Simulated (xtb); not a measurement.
Geometry relaxation of C₂H₈O₂Ti (part 1 of 3)

C₂H₈O₂Ti (TiH2(OMe)2), computed with GFN-FF (xtb 6.7.1).

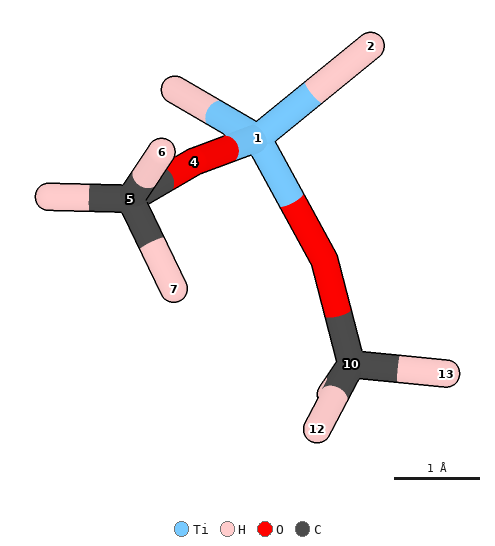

Figure 1. The input geometry (stick view, seen at a tilt; atoms are numbered from 1 in the order of the input). Sticks mark near contacts. Bond lengths as drawn: C–H 0.97 to 1.23 Å, C–O 1.34 to 1.36 Å, H–Ti 1.55 to 1.77 Å and O–Ti 1.71 to 1.73 Å.

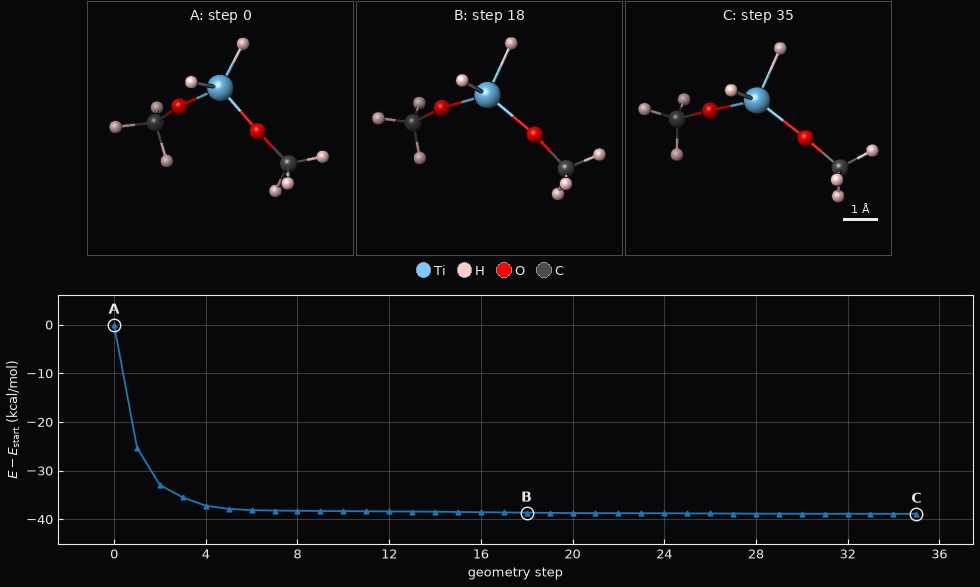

Figure 2. Frames of the relaxation (ball-and-stick view, seen at a tilt) above the curves, on which the letters mark them (steps are counted from 0).

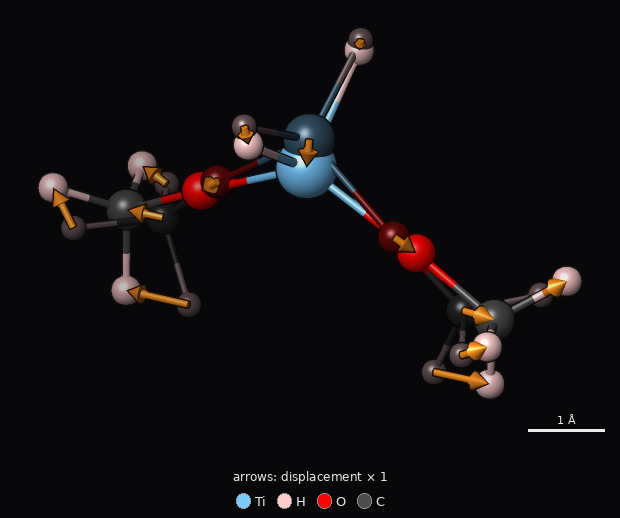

Figure 3. Start (faint) and end (solid) with the displacements as orange arrows, at true length (ball-and-stick view, seen at a tilt). The two geometries are laid on each other by the best rigid fit. The energy falls by 38.9 kcal/mol in 35 geometry steps. The atom that moves furthest after the best rigid fit is H7 (0.94 Å). By element the largest moves are H 0.94 Å, C 0.51 Å, Ti 0.39 Å, O 0.37 Å. Among the contacts that change: Ti1–H3 1.551 → 1.751 Å, Ti1–O4 1.714 → 1.863 Å, C5–H6 1.235 → 1.091 Å, Ti1–O9 1.727 → 1.864 Å. Among the angles that change: O4–Ti1–O9 108.9° → 127.1°, O9–C10–H11 122.2° → 109.3°, Ti1–O9–C10 166.5° → 177.2°. (Atoms are counted from 1 in the order of the input.)

The input and output of the run follow.

Input (coord):
```
$coord
      2.154854699911     -0.010128932028      1.307029074097  ti
      1.990864266816      0.134283938416      4.649519951552  h
      4.891990710602     -0.142844397760      0.267830883643  h
      0.592051194845      2.657276184665      0.342985291620  o
     -0.602917120062      4.524193314967     -0.955955754664  c
     -1.441407498820      6.099053272707      0.547642630917  h
     -2.526507136841      3.443496738816     -1.442749204368  h
      0.256964958427      5.372755933969     -2.332186599446  h
      0.346632463040     -2.621522566387      0.559415624673  o
     -0.961983981002     -4.457712749902     -0.575497193994  c
     -0.081428298710     -5.877558473640     -1.639866536428  h
     -2.602606407880     -3.469839520993     -1.827440751558  h
     -2.075278332803     -5.497666830806      0.926513821643  h
$end
```

File .CHRG:
```
0
```

File .UHF:
```
0
```

Launched with:
```bash
xtb coord --opt normal --gfnff > out.txt
```

Output:
```
* xtb version 6.7.1
   ID    Z sym.   atoms
    1   22 ti     1
    2    1 h      2, 3, 6-8, 11-13
    3    8 o      4, 9
    4    6 c      5, 10

           -------------------------------------------------
          |                Calculation Setup                |
           -------------------------------------------------

          program call               : xtb coord --opt normal --gfnff
          coordinate file            : coord
          omp threads                :                     1

          charge from .CHRG file: 0

          ==================== Thresholds ====================
          CN  :   150.00000
          rep :   500.00000
          disp:  2500.00000
          HB1 :   250.00000
          HB2 :   450.00000

          Pauling EN used:
          Z : 1  EN :  2.20
          Z : 6  EN :  2.55
          Z : 8  EN :  3.44
          Z :22  EN :  1.54
          electric field strengths (au): 0.000

           -------------------------------------------------
          |           Force Field Initialization            |
           -------------------------------------------------

          distances ...
          ----------------------------------------
          generating topology and atomic info file ...
          pair mat ...
          computing topology distances matrix with Floyd-Warshall algo ...
          making topology EEQ charges ...
          #fragments for EEQ constrain: 1
          ----------------------------------------
          generating topology and atomic info file ...
          pair mat ...
          computing topology distances matrix with Floyd-Warshall algo ...
          making topology EEQ charges ...
          #fragments for EEQ constrain: 1
          rings ...
          # BATM   62
          # H in HB   2

  atom   neighbors  erfCN metchar sp-hybrid imet pi  qest     coordinates
    1  ti      4    3.51   0.13         1    2    0   0.358    2.154855   -0.010129    1.307029
    2  h       1    0.91   0.02         0    0    0   0.000    1.990864    0.134284    4.649520
    3  h       1    0.97   0.00         0    0    0   0.000    4.891991   -0.142844    0.267831
    4  o       2    1.92   0.00         3    0    0  -0.360    0.592051    2.657276    0.342985
    5  c       4    3.45   0.00         3    0    0   0.039   -0.602917    4.524193   -0.955956
    6  h       1    0.90   0.04         0    0    0   0.047   -1.441407    6.099053    0.547643
    7  h       1    0.94   0.02         0    0    0   0.047   -2.526507    3.443497   -1.442749
    8  h       1    0.98   0.00         0    0    0   0.047    0.256965    5.372756   -2.332187
    9  o       2    1.92   0.00         3    0    0  -0.360    0.346632   -2.621523    0.559416
   10  c       4    3.48   0.00         3    0    0   0.039   -0.961984   -4.457713   -0.575497
   11  h       1    0.98   0.00         0    0    0   0.047   -0.081428   -5.877558   -1.639867
   12  h       1    0.93   0.03         0    0    0   0.047   -2.602606   -3.469840   -1.827441
   13  h       1    0.97   0.01         0    0    0   0.047   -2.075278   -5.497667    0.926514

          #atoms :   13
          #bonds :   12
          #angl  :   20
          #tors  :   12
          #nmol  :   1
          #optfrag :   1
           -------------------------------------------------
          |                   G F N - F F                   |
          |          A general generic force-field          |
          |                  Version 1.0.3                  |
           -------------------------------------------------
          Number of HB bonds (bound hydrogen)     12
          Number of HB bonds (unbound hydrogen)   0
          Number of XB bonds                      0

 E+G (total)                   0 d,  0 h,  0 min,  0.000 sec
 distance/D3 list               ...        0 min,  0.000 sec (  0.937%)
 non bonded repulsion           ...        0 min,  0.000 sec ( 15.824%)
 dCN                            ...        0 min,  0.000 sec (  4.621%)
 EEQ energy and q               ...        0 min,  0.000 sec ( 11.635%)
 D3                             ...        0 min,  0.000 sec ( 16.521%)
 EEQ gradient                   ...        0 min,  0.000 sec (  4.225%)
 bonds                          ...        0 min,  0.000 sec (  9.720%)
 bend and torsion               ...        0 min,  0.000 sec ( 13.463%)
 bonded ATM                     ...        0 min,  0.000 sec (  7.551%)
 HB/XB (incl list setup)        ...        0 min,  0.000 sec ( 11.494%)

         :::::::::::::::::::::::::::::::::::::::::::::::::::::
         ::                     SUMMARY                     ::
         :::::::::::::::::::::::::::::::::::::::::::::::::::::
         :: total energy              -1.503025416561 Eh    ::
         :: gradient norm              0.272258663007 Eh/a0 ::
         ::.................................................::
         :: bond energy               -1.513549050145 Eh    ::
         :: angle energy               0.104750732918 Eh    ::
         :: torsion energy             0.000947784411 Eh    ::
         :: repulsion energy           0.055521519324 Eh    ::
         :: electrostat energy        -0.146407470840 Eh    ::
         :: dispersion energy         -0.005094721197 Eh    ::
         :: HB energy                  0.000000000000 Eh    ::
         :: XB energy                  0.000000000000 Eh    ::
         :: bonded atm energy          0.000805788967 Eh    ::
         :: external energy            0.000000000000 Eh    ::
         :: add. restraining           0.000000000000 Eh    ::
         :: total charge              -0.000000000000 e     ::
         :::::::::::::::::::::::::::::::::::::::::::::::::::::

      -----------------------------------------------------------
     |                   =====================                   |
     |                        A N C O P T                        |
     |                   =====================                   |
     |               Approximate Normal Coordinate               |
     |                Rational Function Optimizer                |
      -----------------------------------------------------------
      -----------------------------------------------------------
     |                   =====================                   |
     |                        A N C O P T                        |
     |                   =====================                   |
     |               Approximate Normal Coordinate               |
     |                Rational Function Optimizer                |
      -----------------------------------------------------------

          ...................................................
          :                      SETUP                      :
          :.................................................:
          :   optimization level            normal          :
          :   max. optcycles                   200          :
          :   ANC micro-cycles                  20          :
          :   degrees of freedom                33          :
          :.................................................:
          :   RF solver                   davidson          :
          :   write xtbopt.log                true          :
          :   linear?                        false          :
          :   energy convergence         0.5000000E-05 Eh   :
          :   grad. convergence          0.1000000E-02 Eh/α :
          :   maxmium RF displ.          1.0000000          :
          :   Hlow (freq-cutoff)         0.1000000E-01      :
          :   Hmax (freq-cutoff)         5.0000000          :
          :   S6 in model hess.         20.0000000          :
          ...................................................

generating ANC from exact Hessian ...
Using GFN-FF Lindh-Hessian
 Shifting diagonal of input Hessian by    9.7379100156550179E-003
 Lowest  eigenvalues of input Hessian
    0.000000    0.000000    0.000000    0.000000    0.000000    0.000000
    0.010000    0.010112    0.014573    0.017068    0.018281    0.024690
    0.035669    0.057100    0.075023    0.079670    0.094017    0.108095
 Highest eigenvalues
    1.249173    1.282062    1.556154    1.777638    2.270686    2.346532

........................................................................
.............................. CYCLE    1 ..............................
........................................................................
     iter. time                 ...        0 min,  0.000 sec
 * total energy  :    -1.5030254 Eh     change        0.0000000E+00 Eh
   gradient norm :     0.2722587 Eh/α   predicted     0.0000000E+00 (   0.00%)
   displ. norm   :     0.2790860 α      lambda       -0.5795706E-01
   maximum displ.:     0.1254033 α      in ANC's #20, #21, #31, ...

........................................................................
.............................. CYCLE    2 ..............................
........................................................................
     iter. time                 ...        0 min,  0.000 sec
 * total energy  :    -1.5432888 Eh     change       -0.4026342E-01 Eh
   gradient norm :     0.1114852 Eh/α   predicted    -0.3123564E-01 ( -22.42%)
   displ. norm   :     0.2779756 α      lambda       -0.1965692E-01
   maximum displ.:     0.1094920 α      in ANC's #4, #6, #13, ...

........................................................................
.............................. CYCLE    3 ..............................
........................................................................
     iter. time                 ...        0 min,  0.000 sec
 * total energy  :    -1.5555337 Eh     change       -0.1224484E-01 Eh
   gradient norm :     0.0372085 Eh/α   predicted    -0.1058791E-01 ( -13.53%)
   displ. norm   :     0.2771893 α      lambda       -0.5471134E-02
   maximum displ.:     0.1687497 α      in ANC's #4, #6, #13, ...

........................................................................
.............................. CYCLE    4 ..............................
........................................................................
     iter. time                 ...        0 min,  0.000 sec
 * total energy  :    -1.5596071 Eh     change       -0.4073453E-02 Eh
   gradient norm :     0.0298026 Eh/α   predicted    -0.2945755E-02 ( -27.68%)
   displ. norm   :     0.3397958 α      lambda       -0.4040523E-02
   maximum displ.:     0.2182298 α      in ANC's #4, #6, #3, ...

........................................................................
.............................. CYCLE    5 ..............................
........................................................................
     iter. time                 ...        0 min,  0.000 sec
 * total energy  :    -1.5623300 Eh     change       -0.2722878E-02 Eh
   gradient norm :     0.0242739 Eh/α   predicted    -0.2253521E-02 ( -17.24%)
   displ. norm   :     0.2252532 α      lambda       -0.1488342E-02
   maximum displ.:     0.1495651 α      in ANC's #4, #6, #3, ...

........................................................................
.............................. CYCLE    6 ..............................
........................................................................
     iter. time                 ...        0 min,  0.000 sec
 * total energy  :    -1.5633463 Eh     change       -0.1016304E-02 Eh
   gradient norm :     0.0156581 Eh/α   predicted    -0.7819296E-03 ( -23.06%)
   displ. norm   :     0.1461307 α      lambda       -0.6419779E-03
   maximum displ.:     0.0902823 α      in ANC's #4, #3, #11, ...
```

Cost: the xtb run behind this (13 atoms in its input) took 0.04 s of wall time on one thread of Intel Xeon at 2.7 GHz. The host was shared, so the time is rough.
